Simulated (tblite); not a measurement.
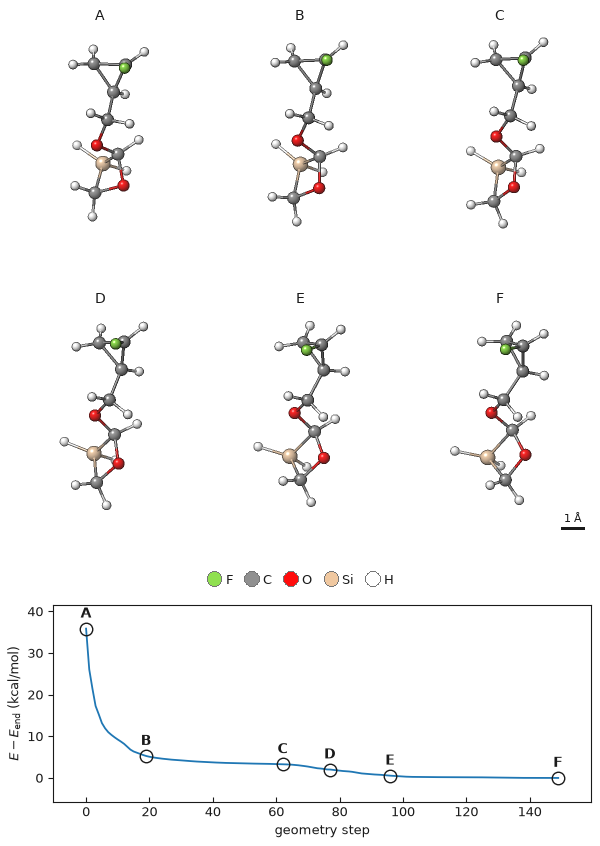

Frames of a relaxation of C6H11FO2Si, marked on the history of the run. A ball-and-stick model, seen from a free direction.

Level of theory: GFN2-xTB geometry optimisation, gas phase (tblite 0.8.0). 

What happens along the run?

Answer. The atom that moves furthest after the best rigid fit is an H atom (1.47 Å). By element the largest moves are H 1.47 Å, O 1.09 Å, F 0.88 Å, Si 0.82 Å, C 0.74 Å. Near-neighbour distances that change, for instance: C–Si 1.848 → 1.923 Å, C–H 1.129 → 1.079 Å, C–O 1.373 → 1.419 Å, C–F 1.408 → 1.365 Å. Bond angles that change, for instance: Si–C–H 110.7° → 125.0°, O–C–Si 117.3° → 105.7°, C–O–C 91.0° → 102.4°. Among other motions, torsion angles change about C–O by about 70°, C–C by about 30°, C–O by about 30°. After 149 geometry steps the energy has fallen by 35.9 kcal/mol. From step 0 to 19: an H atom moves most (0.51 Å), energy −30.6 kcal/mol. From step 19 to 62: an H atom moves most (0.41 Å), energy −1.98 kcal/mol. From step 62 to 77: an H atom moves most (0.60 Å), energy −1.26 kcal/mol. From step 77 to 96: an H atom moves most (0.52 Å), energy −1.48 kcal/mol. From step 96 to 149: an H atom moves most (0.36 Å), energy −0.55 kcal/mol.

```csv
step,"E − E(0), kcal/mol"
0,0.00
1,-9.80
2,-14.38
3,-18.58
4,-20.58
5,-22.69
6,-23.94
7,-24.87
8,-25.52
9,-26.10
10,-26.64
17,-30.08
25,-31.32
32,-31.75
39,-32.10
47,-32.32
54,-32.43
61,-32.56
69,-33.02
76,-33.82
83,-34.31
90,-34.97
98,-35.42
105,-35.63
112,-35.67
120,-35.68
127,-35.74
134,-35.82
142,-35.86
149,-35.86
```

The GFN2-xTB geometry optimisation behind this (21 atoms in its input) took 2.3 s of wall time on one thread of Arm Neoverse N1, with a peak memory of 0.18 GiB. The host was shared with other jobs, which can slow a run.
